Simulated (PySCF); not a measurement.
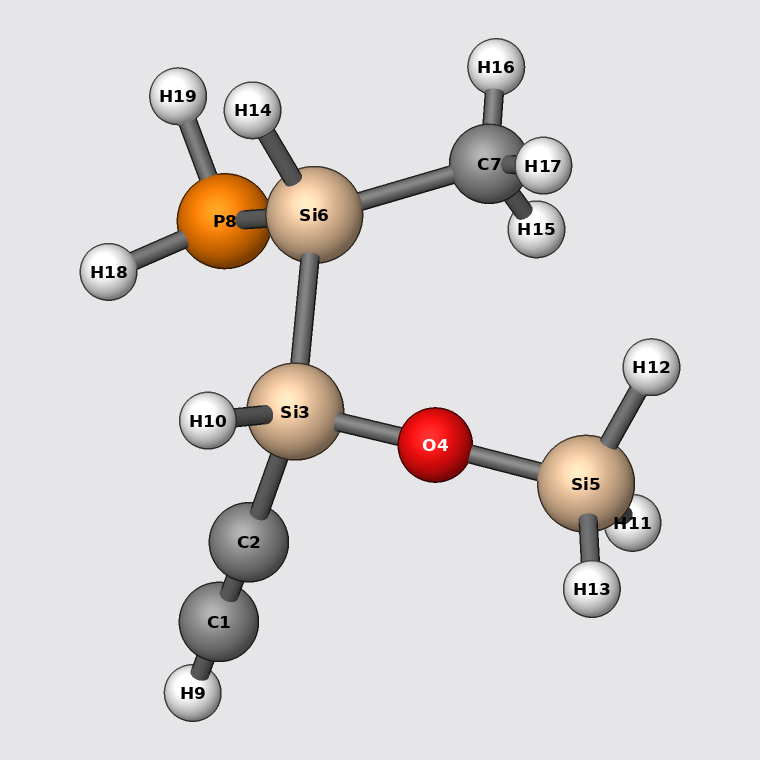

The geometry was computed by an optimisation with GFN2-xTB. No frequency run is at hand to confirm it as a minimum. Properties computed with GIAO PBE0/pcSseg-1 NMR shielding, non-relativistic, gas phase (PySCF 2.14.0). Principal shieldings σ11 ≤ σ22 ≤ σ33, span Ω = σ33 − σ11, skew κ = 3(σiso − σ22)/Ω.

Question: Which C atom has the most anisotropic shielding?

Answer: C2, with a span of 291 ppm.

Give the shielding tensors of the C atoms.

```
atom    σ11    σ22    σ33   σiso      Ω     κ
  C1    0.1    5.8  236.7   80.9  236.6  0.95
  C2   −2.2    5.4  289.0   97.4  291.2  0.95
  C7  185.6  189.7  197.4  190.9   11.8  0.31
```

Shieldings and span in ppm.

The geometry is semi-empirical. Around P, Si such bond lengths and angles can be off by a tenth of an ångström or more and by several degrees, and values that hang on the shape move with them.

The PBE0/pcSseg-1 NMR shielding run behind this (19 atoms in its input) needed 48 s of wall time on one thread of Arm Neoverse V2, with a peak memory of 0.93 GiB. The host was shared with other jobs.
